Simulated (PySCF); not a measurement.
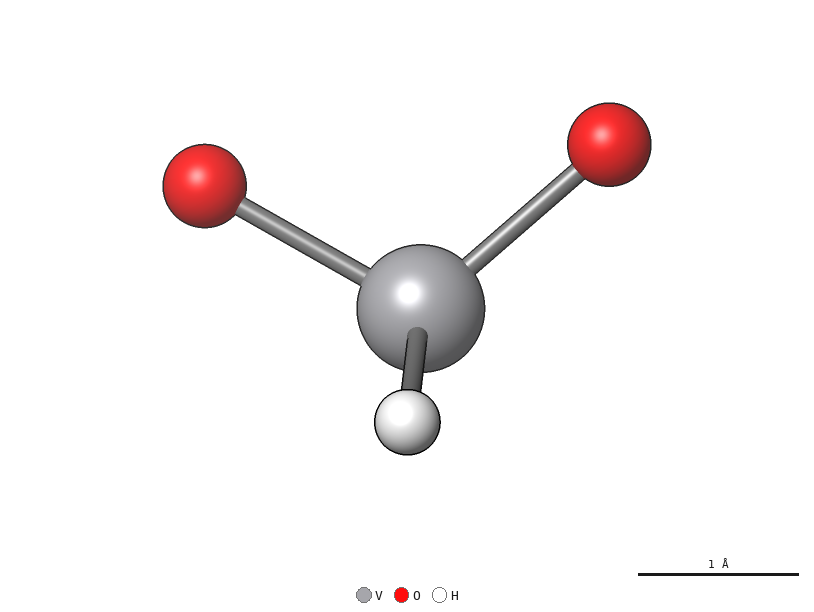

Every bond is drawn as one stick, whatever its order.

Charge 0, singlet.

Describe the molecule.

It has 4 atoms: 1 hydrogen, 2 oxygen and 1 vanadium (HO2V). This geometry has Cs symmetry. Coordination: 1 V trigonal pyramidal.

The parts below concern this one geometry. Atoms keep their numbers from picture to picture. Computed geometry: PBE0/def2-TZVP optimisation.

### Bond orders

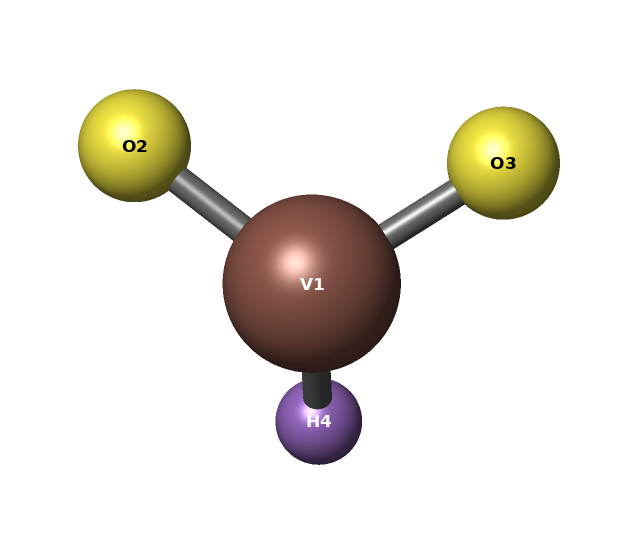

Every bond is drawn as one stick. Method: PBE0/def2-TZVP (PySCF 2.14.0).

List the Mayer bond orders of V1–O2, V1–H4 (one bond of each equivalent set).

```
 bond  Mayer order  length (Å)
V1–O2         2.11       1.570
V1–H4         0.88       1.639
```

### Dipole moment

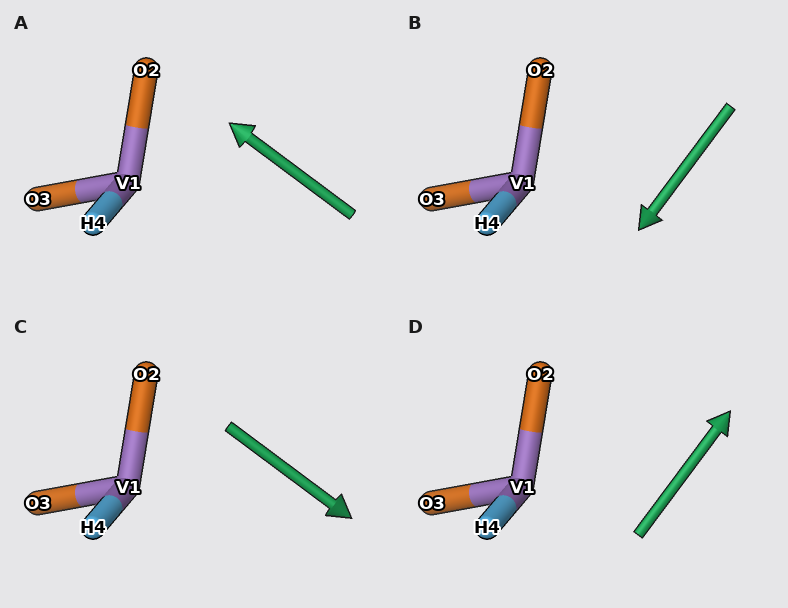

The same molecule four times, each with an arrow. Properties computed with RKS-based PBE0, V def2-TZVP, O def2-TZVP, H def2-TZVP; non-relativistic; density fitting (PySCF 2.14.0).

> Which arrow points along the dipole moment, from the negative to the positive end?

C. The dipole moment is 4.61 D; it points from the side of O2, O3 to the side of V1 (the outermost atoms at the two ends).

### Vibrations

Harmonic vibrations computed with RKS-based PBE0, V def2-TZVP, O def2-TZVP, H def2-TZVP; non-relativistic; density fitting (PySCF 2.14.0) at a stationary point of the same level.

> How many vibrational modes are there, and where do they lie?

6 modes: 389, 435, 650, 1100, 1122, 1860 cm⁻¹.

The search tried a few shapes and spins; others may lie lower.

The PySCF run behind this (4 atoms in its input) took 65 s (wall time) on 2 threads of Arm Neoverse N1. The host was shared, so the time is rough.
